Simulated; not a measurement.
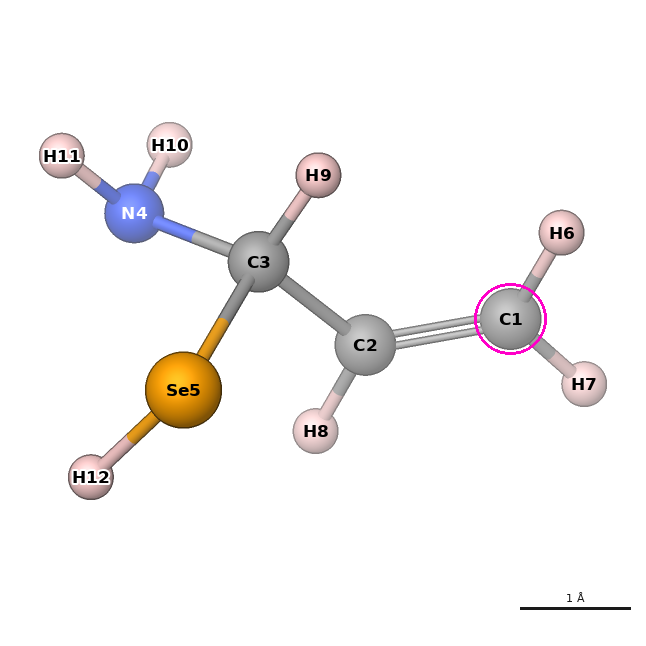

Orthographic view. Depth is shown by fading: the farther an atom, the more it takes the colour of the background. The geometry was computed by an optimisation with PBE-D4/def2-SVP. No frequency run is at hand to confirm it as a minimum.

Q: Name the neighbours of the circled atom.

A: The circled atom is C1; it is bonded to C2, H6, H7.

Q: Which atom is nearest the viewer?

A: Se5, 1.9 Å in front of the mean position.

Q: Which two atoms are farthest apart in space?

A: H7 and H11, 5.36 Å.

Q: What is the shortest path along bonds from the circled atom to H10?

A: C1–C2–C3–N4–H10, 4 bonds; through space the two are 3.55 Å apart.

Run time: the calculation behind this (12 atoms in its input) needed 8.5 s of wall time on 4 threads of AMD EPYC 9B45. The host was shared, and the program was a development build.
